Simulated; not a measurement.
```yaml
atoms:
  - { symbol: N, position_ang: [0.8214, 0.4707, -1.3694] }
  - { symbol: C, position_ang: [0.2036, 0.0924, -0.2311] }
  - { symbol: C, position_ang: [-0.9232, -0.6744, -0.0271] }
  - { symbol: Al, position_ang: [-0.4868, -0.3776, 1.7540] }
  - { symbol: O, position_ang: [0.8202, 0.5182, 0.9075] }
  - { symbol: H, position_ang: [0.3495, 0.3517, -2.2462] }
  - { symbol: H, position_ang: [1.5284, 1.1809, -1.3002] }
  - { symbol: H, position_ang: [-1.5280, -1.0940, -0.8142] }
  - { symbol: H, position_ang: [-0.6966, -0.5142, 3.3097] }
```

Geometry: PBE0-D4/def2-TZVP.

These are results of RKS PBE0-D4/def2-TZVPP, not measurements.

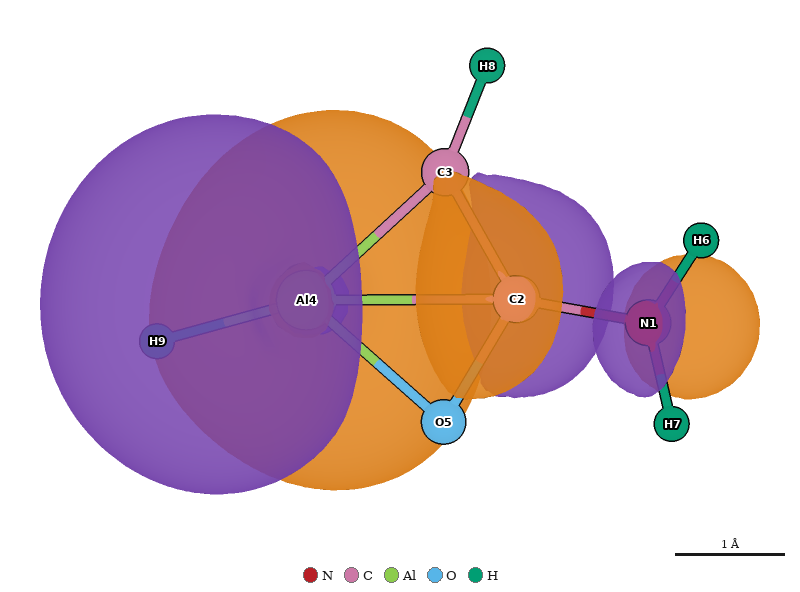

C2H4AlNO. The LUMO at ±0.08 Å⁻³ᐟ² (orange and purple are the two phases), seen at a tilt.

> Describe this orbital and give its energy.

It lies mainly on Al4 (about 70 %), C2 (about 10 %) and H9 (about 5 %). Its energy is −0.74 eV.

Timing: the PBE0-D4/def2-TZVPP single point behind this (9 atoms in its input) took 3.8 s of wall time on 2 threads of Arm Neoverse V1. Command: `dft run in.yaml --threads 2 --pin off --events-out ev --progress --plain --max-ram 4352MiB`. The host was shared, so the time is rough. The program was a development build.
